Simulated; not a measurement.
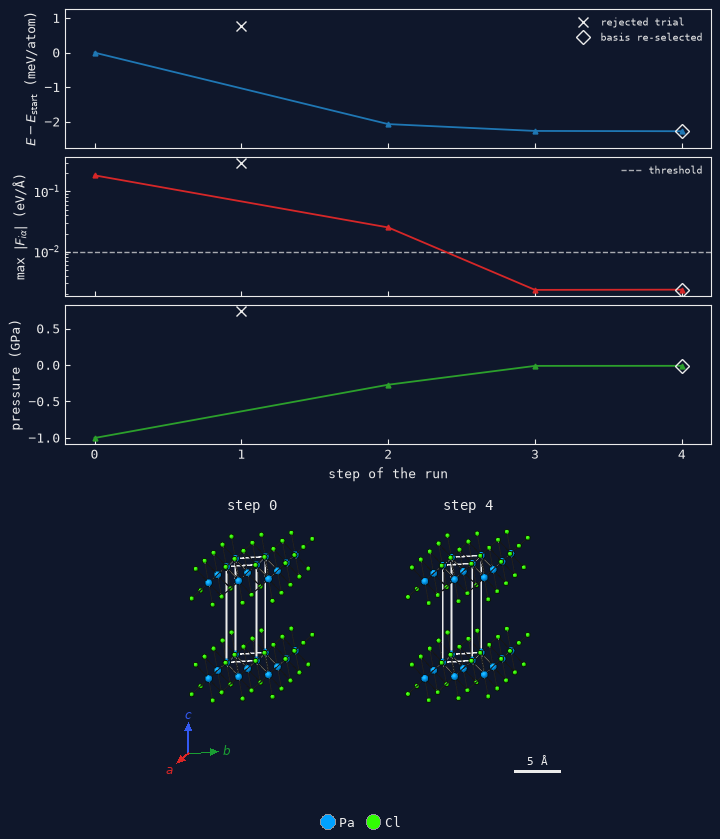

First and last geometry of a relaxation of solid PaCl2 (built on the CdI2 type), with the history of the run. A ball-and-stick model of the cell of the calculation, repeated 3 × 2 × 1 with one cell outlined, seen slightly off an axis.

Case: volume × 1.040.

All numbers below come from an electronic-structure code, DFT PBEsol, scalar-relativistic, plane waves, PAW.

The input:
```yaml
crystal:
  lattice:
    - [3.3944284618, 0.0, 0.0]
    - [-1.6972142309, 2.9396612792, 0.0]
    - [0.0, 0.0, 11.0102209006]
  atoms:
    - { symbol: Pa, position: [0.0, 0.0, 0.0], spin: 0.05 }
    - { symbol: Cl, position: [0.3333333333, 0.6666666667, 0.1794286461] }
    - { symbol: Cl, position: [0.6666666667, 0.3333333333, 0.8205713539] }
basis:
  ecutwfc: 420
  ecutrho_ratio: 4
kpoints:
  mp_grid: { grid: [10, 10, 4] }
hamiltonian:
  xc: pbesol
scf:
  occupations: { method: gaussian, width: 0.05 }
output:
  forces: true
  stress: true
  eigenvalues: true
  populations: true
magnetization:
  spin_polarized: true
relax:
  f_tol: 0.01
  max_steps: 40
  cell: { stress_tol: 0.1, fix: [volume] }
```

**Did the run converge, and what did it change?**

It converged. The largest moves relative to the cell, 0.039 Å, are those of Cl2 and Cl3. Cl2 goes along −c. Pa stays in place. The drawn cell changes at constant volume: a = b 3.394 → 3.373 Å (−0.6 %), c 11.010 → 11.153 Å (+1.3 %). Among the contacts that change: Pa1–Pa1 3.394 → 3.373 Å, Pa1–Cl2 2.783 → 2.765 Å. The space group stays P-3m1 (No. 164). Over 2 accepted moves (4 points after the start) the energy falls by 2.3 meV per atom. The largest force component goes from 0.19 to 0.0023 eV/Å. Pressure: −1.00 GPa at the start and −0.01 GPa at the end. The line search rejected the trial step at point 1 of the run. At 1 point the geometry stayed and the basis and grid were re-selected for the new cell (energy shift of less than 0.05 meV per atom at most each time). The program noted that the starting moments weren't kept. The run took of the order of 110 core-seconds on a shared host.
